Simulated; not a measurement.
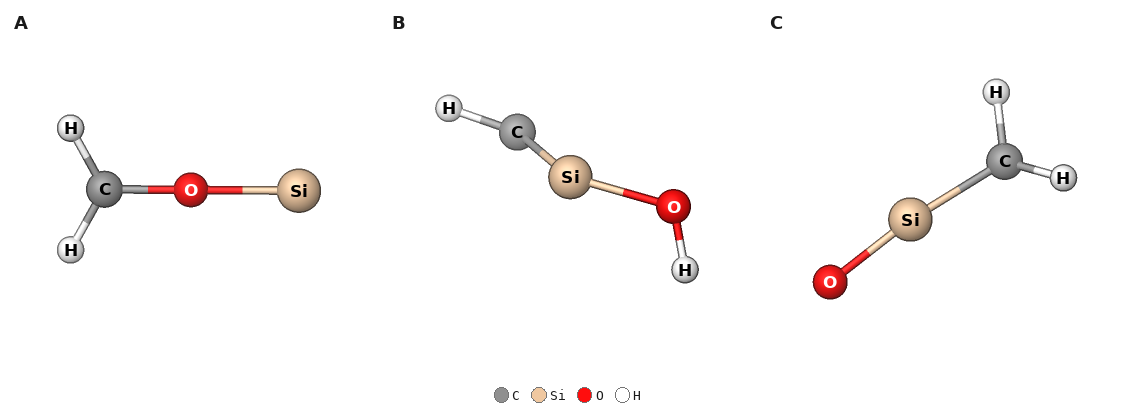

3 stationary structures of one formula. Geometries: PBE-D4/def2-SVP. Electronic energies: PBE-D4/def2-SVP, without zero-point energy. No frequency run is at hand to confirm each as a minimum.

### Which structure is the most stable?

C is lowest; A lies 69.1 kJ/mol above it, B lies 132.9 kJ/mol above it (C1).

Timing: 3 timed runs behind this (inputs of 5 atoms) needed 6 to 12 s of wall time each, on 2 threads of Arm Neoverse V1. The hosts were shared with other jobs. The program was a development build.
